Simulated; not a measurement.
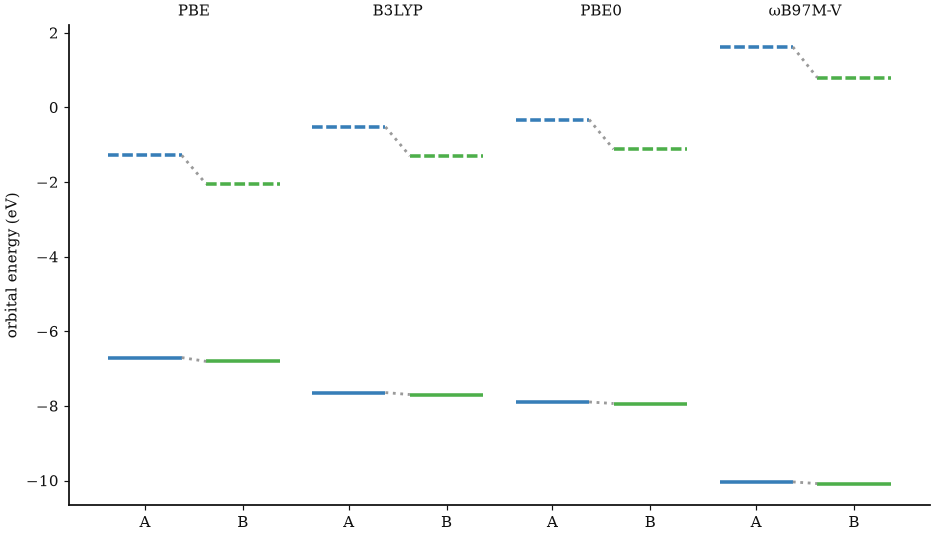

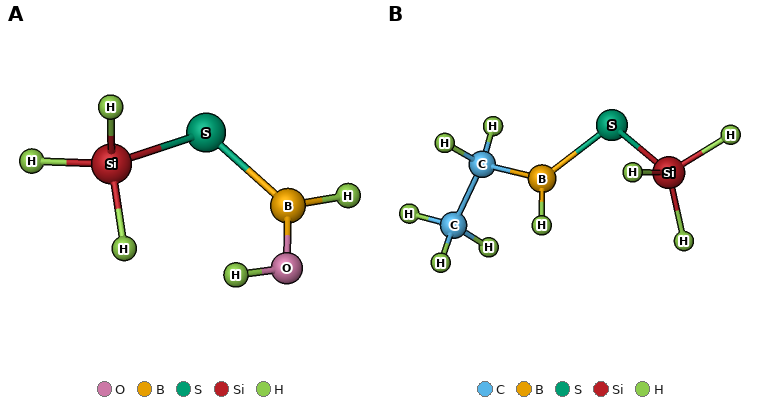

One change: A, BSiH₅SO (SMILES OBS[SiH3]), becomes B, C₂H₉BSSi (SMILES CCBS[SiH3]). OH on B is replaced by C₂H₅. HOMO (solid) and LUMO (dashed) computed in def2-TZVPP at PBE0-D4/def2-TZVP geometries, both minima by their frequencies, gas phase. Empty levels above zero depend strongly on the basis.

What does the change do to HOMO and LUMO?

Answer. PBE: the HOMO falls by 0.10 eV, the LUMO falls by 0.77 eV, and the separation goes from 5.42 to 4.75 eV. B3LYP: the HOMO falls by 0.05 eV, the LUMO falls by 0.78 eV, and the separation goes from 7.12 to 6.39 eV. PBE0: the HOMO falls by 0.04 eV, the LUMO falls by 0.79 eV, and the separation goes from 7.57 to 6.81 eV. ωB97M-V: the HOMO falls by 0.04 eV, the LUMO falls by 0.82 eV, and the separation goes from 11.66 to 10.88 eV.

Do the functionals agree on the effect?

Answer. They agree on the direction for both levels; the HOMO shift lies between −0.10 and −0.04 eV and the LUMO shift between −0.82 and −0.77 eV, while the separations themselves differ by up to 6.2 eV between functionals.

Note: one conformer of each flexible molecule.
